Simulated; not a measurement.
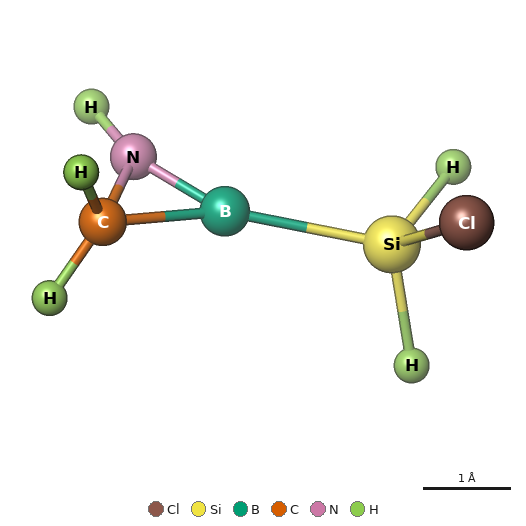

Distant atoms are faded towards the background colour. The geometry was computed by an optimisation with PBE0-D4/def2-TZVP. No frequency run is at hand to confirm it as a minimum. Masses are those of the most abundant isotopes; constants are for the rigid equilibrium geometry.

**What kind of rotor is it, and what are its rotational constants in cm⁻¹?**

An asymmetric top (C1): A = 0.241, B = 0.0480, C = 0.0425 cm⁻¹. Ray's parameter κ is −0.94, close to the prolate limit.

Run time: a run of the PBE0-D4/def2-TZVP relaxation behind this (10 atoms in its input) took 24 s (wall time) on 4 threads of Arm Neoverse V1. The host was shared, and the program was a development build.
